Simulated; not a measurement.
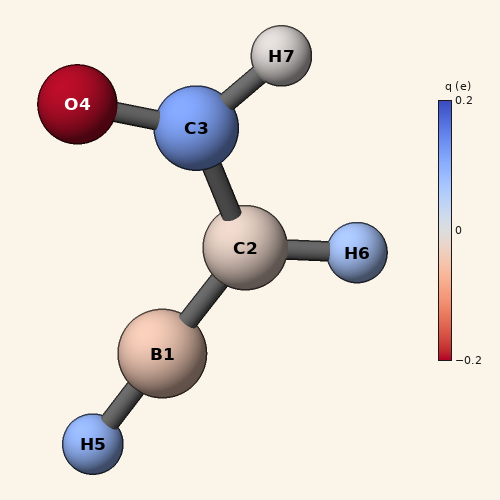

Atoms are coloured by their Mulliken charges. Computed geometry: PBE-D4/def2-SVP optimisation. No frequency run is at hand to confirm it as a minimum. Level of theory: RKS PBE-D4/def2-SVP.

Give the Mulliken charges atom by atom.

| atom | value (e) |
| --- | --- |
| B1 | −0.04 |
| C2 | −0.02 |
| C3 | 0.11 |
| O4 | −0.20 |
| H5 | 0.09 |
| H6 | 0.07 |
| H7 | 0.00 |

Mulliken values depend strongly on the basis set and can even reverse the polarity of a bond.

Time and hardware: the run behind this (7 atoms in its input) took 9 s on 2 threads of Arm Neoverse V2. The host was shared with other jobs. The program was a development build.
